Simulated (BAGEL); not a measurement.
# [AlSiNH7]− (SMILES [AlH3-][NH][SiH3]) at HF/6-31G(d) (density fitting with qzvpp-jkfit, spherical functions)

What is the vertical ionisation energy of [AlSiNH7]− at HF/6-31G* (density fitting with qzvpp-jkfit, spherical functions)? 

The results are computed with BAGEL 1.2.2.

1 further run of the same task is left out (it didn't finish). Runs told in other sessions of the task aren't counted.

## (1) The molecule

[AlSiNH7]−: 10 atoms, total charge -1, spin state singlet. As SMILES, `[AlH3-][NH][SiH3]`. The shape comes from GFN2-xTB, which is rough for such elements, and wasn't checked as a minimum.

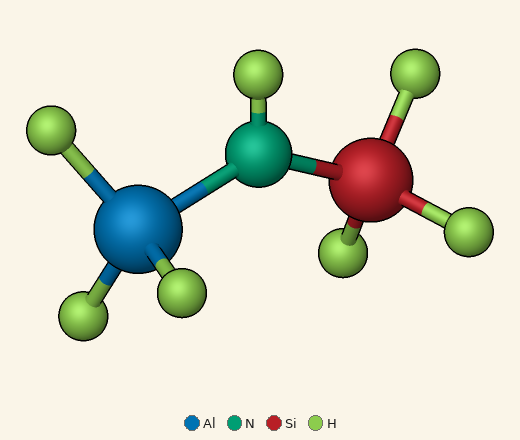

Viewed from a chosen angle; aluminium blue, nitrogen teal, silicon red, hydrogen green.

## (2) The energy at HF/6-31G(d) (density fitting with qzvpp-jkfit, spherical functions)

hf.json reads:

```json
{ "bagel" : [

{
  "title" : "molecule",
  "basis" : "6-31gs.json",
  "df_basis" : "qzvpp-jkfit",
  "angstrom" : true,
  "geometry" : [
    { "atom" : "Al", "xyz" : [   -1.290600,    0.633170,   -0.950950 ] },
    { "atom" : "N", "xyz" : [    0.384440,    0.156670,   -0.239740 ] },
    { "atom" : "Si", "xyz" : [    1.052220,   -0.725850,    1.045060 ] },
    { "atom" : "H", "xyz" : [   -2.270840,   -0.643230,   -0.948820 ] },
    { "atom" : "H", "xyz" : [   -0.959990,    1.129480,   -2.459960 ] },
    { "atom" : "H", "xyz" : [   -1.915640,    1.842370,   -0.082980 ] },
    { "atom" : "H", "xyz" : [    1.082020,    0.683210,   -0.753470 ] },
    { "atom" : "H", "xyz" : [    0.400700,   -2.032750,    1.225670 ] },
    { "atom" : "H", "xyz" : [    1.023410,   -0.057730,    2.372130 ] },
    { "atom" : "H", "xyz" : [    2.494280,   -0.985320,    0.793080 ] }
  ]
},
{
  "title" : "hf",
  "charge" : -1
},
{
  "title" : "print",
  "file" : "orbitals.molden",
  "orbitals" : true
}

]}
```

The basis set 6-31G* is read from a file made from the Basis Set Exchange's data (not shown).

Started as:

```console
$ BAGEL_NUM_THREADS=1 BAGEL hf.json > hf.out
```

What it wrote:

```text
* using 1 threads per process

  ===============================================================
  ===============================================================

  *** Geometry ***

  { "atom" : "Al", "xyz" : [     -2.438881,      1.196518,     -1.797035 ] },
  { "atom" : "N", "xyz" : [      0.726486,      0.296063,     -0.453043 ] },
  { "atom" : "Si", "xyz" : [      1.988408,     -1.371658,      1.974877 ] },
  { "atom" : "H", "xyz" : [     -4.291266,     -1.215529,     -1.793010 ] },
  { "atom" : "H", "xyz" : [     -1.814118,      2.134408,     -4.648651 ] },
  { "atom" : "H", "xyz" : [     -3.620035,      3.481575,     -0.156809 ] },
  { "atom" : "H", "xyz" : [      2.044721,      1.291080,     -1.423852 ] },
  { "atom" : "H", "xyz" : [      0.757213,     -3.841341,      2.316181 ] },
  { "atom" : "H", "xyz" : [      1.933965,     -0.109094,      4.482676 ] },
  { "atom" : "H", "xyz" : [      4.713506,     -1.861985,      1.498704 ] },

  Number of auxiliary basis functions:      459

  Since a DF basis is specified, we compute 2- and 3-index integrals:
    o Being stored without compression. Storage requirement is 0.015 GB

  Number of basis functions:       64
  Number of electrons      :       41

    * METHOD: MOLECULE                             0.32

  *** RHF ***

  === Nuclear Repulsion ===
   144.1827692941

      * DIIS with orbital gradients will be used.

  === RHF iteration (6-31gs.json) ===
      0       -589.15750024          0.02581557           0.06
      1       -589.29047180          0.01761454           0.06
      2       -589.38367773          0.00164130           0.06
      3       -589.38516188          0.00022805           0.06
      4       -589.38519050          0.00005365           0.06
      5       -589.38519253          0.00001136           0.06
      6       -589.38519265          0.00000317           0.06
      7       -589.38519266          0.00000078           0.06
      8       -589.38519266          0.00000021           0.06
      9       -589.38519266          0.00000007           0.06
     10       -589.38519266          0.00000003           0.06
     11       -589.38519266          0.00000001           0.06
    * SCF iteration converged.

    * Permanent dipole moment:
           (   -1.938468,     0.685918,    -1.086698) a.u.

    * METHOD: HF                                   0.90

    * METHOD: PRINT                                0.01

  ===============================================================
```

It took 1.4 s on 1 thread of Arm Neoverse N1, shared host; peak memory 0.091 GiB.

## (3) Doublet neutral AlSiNH7, same level

calc.json reads:

```json
{ "bagel" : [

{
  "title" : "molecule",
  "basis" : "6-31gs.json",
  "df_basis" : "qzvpp-jkfit",
  "angstrom" : true,
  "geometry" : [
    { "atom" : "Al", "xyz" : [      -1.290600,       0.633170,      -0.950950 ] },
    { "atom" : "N", "xyz" : [       0.384440,       0.156670,      -0.239740 ] },
    { "atom" : "Si", "xyz" : [       1.052220,      -0.725850,       1.045060 ] },
    { "atom" : "H", "xyz" : [      -2.270840,      -0.643230,      -0.948820 ] },
    { "atom" : "H", "xyz" : [      -0.959990,       1.129480,      -2.459960 ] },
    { "atom" : "H", "xyz" : [      -1.915640,       1.842370,      -0.082980 ] },
    { "atom" : "H", "xyz" : [       1.082020,       0.683210,      -0.753470 ] },
    { "atom" : "H", "xyz" : [       0.400700,      -2.032750,       1.225670 ] },
    { "atom" : "H", "xyz" : [       1.023410,      -0.057730,       2.372130 ] },
    { "atom" : "H", "xyz" : [       2.494280,      -0.985320,       0.793080 ] }
  ]
},

{
  "title" : "uhf",
  "nopen" : 1
},

{
  "title" : "print",
  "file" : "orbitals.molden",
  "orbitals" : true
}

]}
```

The basis set 6-31G* is read from a file made from the Basis Set Exchange's data (not shown).

Started as:

```console
$ BAGEL_NUM_THREADS=1 BAGEL calc.json > calc.out
```

What it wrote:

```text
* using 1 threads per process

  ===============================================================
  ===============================================================

  *** Geometry ***

  { "atom" : "Al", "xyz" : [     -2.438881,      1.196518,     -1.797035 ] },
  { "atom" : "N", "xyz" : [      0.726486,      0.296063,     -0.453043 ] },
  { "atom" : "Si", "xyz" : [      1.988408,     -1.371658,      1.974877 ] },
  { "atom" : "H", "xyz" : [     -4.291266,     -1.215529,     -1.793010 ] },
  { "atom" : "H", "xyz" : [     -1.814118,      2.134408,     -4.648651 ] },
  { "atom" : "H", "xyz" : [     -3.620035,      3.481575,     -0.156809 ] },
  { "atom" : "H", "xyz" : [      2.044721,      1.291080,     -1.423852 ] },
  { "atom" : "H", "xyz" : [      0.757213,     -3.841341,      2.316181 ] },
  { "atom" : "H", "xyz" : [      1.933965,     -0.109094,      4.482676 ] },
  { "atom" : "H", "xyz" : [      4.713506,     -1.861985,      1.498704 ] },

  Number of auxiliary basis functions:      459

  Since a DF basis is specified, we compute 2- and 3-index integrals:
    o Being stored without compression. Storage requirement is 0.015 GB

  Number of basis functions:       64
  Number of electrons      :       41

    * METHOD: MOLECULE                             0.32

  *** Open-shell HF ***

  === Nuclear Repulsion ===
   144.1827692941

      * DIIS with orbital gradients will be used.

  === UHF iteration (6-31gs.json) ===
      0       -589.03002323          0.04757192           0.12
      1       -589.13251538          0.03916440           0.11
      2       -589.18022163          0.02999830           0.11
      3       -589.25287940          0.00301979           0.11
      4       -589.25876352          0.00256168           0.11
      5       -589.26298252          0.00250506           0.11
      6       -589.26852570          0.00223071           0.11
      7       -589.27574899          0.00386085           0.11
      8       -589.27594205          0.00140142           0.11
      9       -589.27773602          0.00022871           0.11
     10       -589.27776418          0.00040744           0.11
     11       -589.27783929          0.00007657           0.11
     12       -589.27784704          0.00004325           0.11
     13       -589.27784879          0.00001419           0.11
     14       -589.27785020          0.00000833           0.11
     15       -589.27785089          0.00000271           0.11
     16       -589.27785090          0.00000096           0.11
     17       -589.27785090          0.00000064           0.11
     18       -589.27785090          0.00000036           0.11
     19       -589.27785090          0.00000014           0.11
     20       -589.27785090          0.00000008           0.11
     21       -589.27785090          0.00000004           0.11
     22       -589.27785090          0.00000001           0.11
     23       -589.27785090          0.00000000           0.11
    * SCF iteration converged.

    * S^2 (UHF) is 0.7627

    * Permanent dipole moment:
           (   -2.319822,     0.501280,    -1.041761) a.u.

    * METHOD: UHF                                  2.94

    * METHOD: PRINT                                0.01

  ===============================================================
```

Wall time 3.6 s (1 thread of Arm Neoverse N1, shared host); peak memory 0.091 GiB.

## (4) What came out

Level: HF/6-31G* (density fitting with qzvpp-jkfit, spherical functions).

| quantity | value |
| --- | --- |
| singlet [AlSiNH7]−: total energy | -589.38519 Eh |
| singlet [AlSiNH7]−: HOMO energy | -4.75 eV |
| singlet [AlSiNH7]−: LUMO energy | 7.87 eV |
| singlet [AlSiNH7]−: HOMO–LUMO gap (to an unbound level, set by the basis) | 12.62 eV |
| doublet neutral AlSiNH7: total energy | -589.27785 Eh |
| doublet neutral AlSiNH7: dipole moment | 6.59 D |
| doublet neutral AlSiNH7: ⟨S²⟩ | 0.763 |
| vertical detachment energy (to the doublet neutral) | 2.921 eV |

Removing an electron at fixed nuclei costs 2.92 eV (282 kJ/mol). The negative HOMO energy of the first species, 4.75 eV, lies 1.83 eV above that difference.
